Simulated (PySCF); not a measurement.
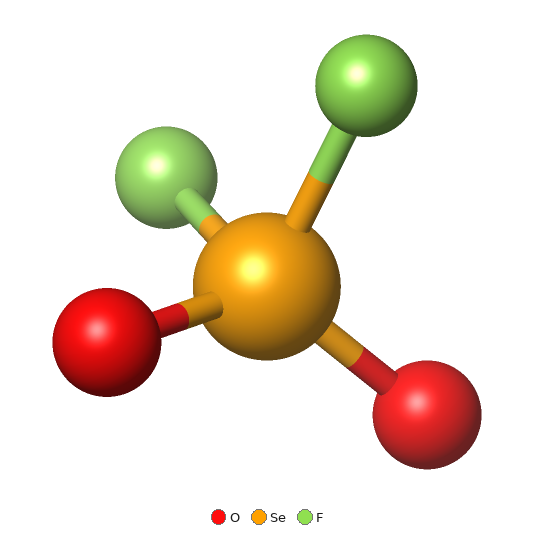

The computed structure is the end point of a PBE0-D3(BJ)/def2-SVP optimisation. No frequency run is at hand to confirm it as a minimum.

Question: Count the atoms of each element.

Answer: SeO₂F₂, 5 atoms: 1 selenium, 2 oxygen and 2 fluorine.

Question: What is the point group of this geometry?

Answer: C2v.

Cost: the PBE0-D3(BJ)/def2-SVP geometry optimisation behind this (5 atoms in its input) took 18 s (wall time) on one thread (processor not recorded).
